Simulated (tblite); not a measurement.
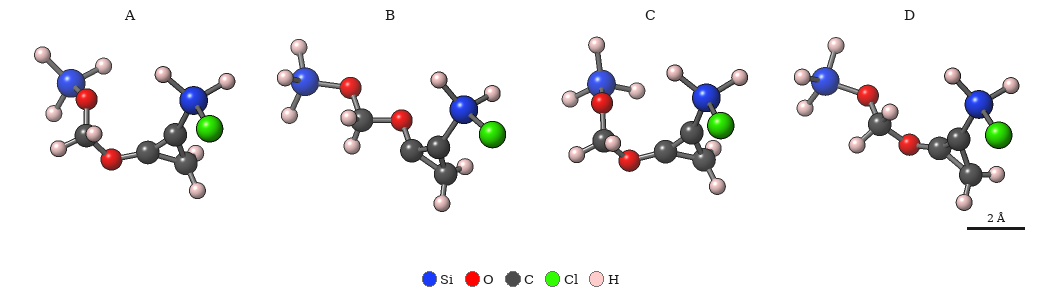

4 geometries from one relaxation of C$_{4}$H$_{9}$ClO$_{2}$Si$_{2}$, in shuffled order. The picture is a ball-and-stick view, seen at a tilt.

These are results of tblite, GFN2-xTB geometry optimisation, gas phase, not measurements. 

Put them in the order of the run, from the start to the converged end.

Answer. B, D, A, C. They are steps 0, 81, 142, 225, at +51.8 kcal/mol, +8.56 kcal/mol, +2.34 kcal/mol relative to the last. The atom that moves furthest after the best rigid fit is an H atom (3.18 Å). Largest moves by element: H 3.18 Å, O 1.83 Å, C 1.38 Å, Si 1.32 Å, Cl 1.18 Å. Near-neighbour distances that change, for instance: C–C 1.426 → 1.535 Å, C–Si 1.764 → 1.846 Å, C–O 1.442 → 1.369 Å, C–O 1.381 → 1.329 Å. Among the angles between lasting bonds that change: O–C–C 121.0° → 151.0°, C–C–Si 135.6° → 150.8°, O–C–C 127.9° → 142.5°. Among other motions, torsion angles change about C–O by about 140°, O–Si by about 115°, C–O by about 110°. Over 225 geometry steps the energy falls by 51.8 kcal/mol. Cost: 2.6 s on 1 thread of Arm Neoverse V1, with other jobs on the host.
